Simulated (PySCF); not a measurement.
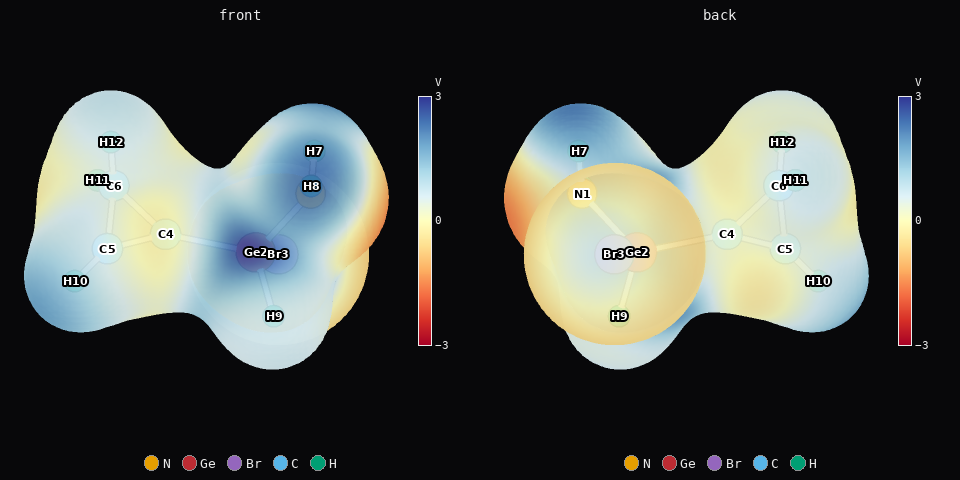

Figure 1: C3H6BrGeN. The molecular electrostatic potential painted on the density surface at 0.004 e/bohr³, seen from the front and from behind; the colour scale runs from red (negative) to blue (positive).

Geometry: GFN2-xTB.

Level of theory: CAM-B3LYP/def2-SVPD, SCF density, gas phase (PySCF 2.14.0).

```xyz
12

N    -2.3221    0.5228   -0.3717
Ge   -1.1263   -0.7236    0.1589
Br   -1.4747   -0.8816    2.4014
C     0.7462   -0.3120   -0.0844
C     1.9431   -0.5786   -0.5288
C     1.8325    0.7028    0.2235
H    -2.3812    1.3852    0.1519
H    -2.3903    0.7302   -1.3558
H    -1.5178   -2.0332   -0.4855
H     2.6084   -1.2247   -1.0475
H     2.2304    0.7690    1.2297
H     1.8530    1.6430   -0.3177
```

> Where is the surface potential most negative and most positive?

The most negative region (about −1.5 V, or −35 kcal/mol for a unit charge) lies over N1, the most positive (about +2.5 V, or +58 kcal/mol for a unit charge) over Ge2. Br3 shows a σ-hole: about +0.5 V, or +12 kcal/mol for a unit charge at the tip opposite its bond, against about −0.6 V, or −14 kcal/mol for a unit charge on its flanks. N1 is a likely acceptor of a hydrogen bond.

> How polar is the molecule by this calculation?

Its dipole moment is 2.75 D.

Timing: the TDDFT CAM-B3LYP/def2-SVPD run behind this (12 atoms in its input) took 1.7 min of wall time on one thread of Arm Neoverse N1, with a peak memory of 1 GiB. The host was shared with other jobs, which can slow a run.
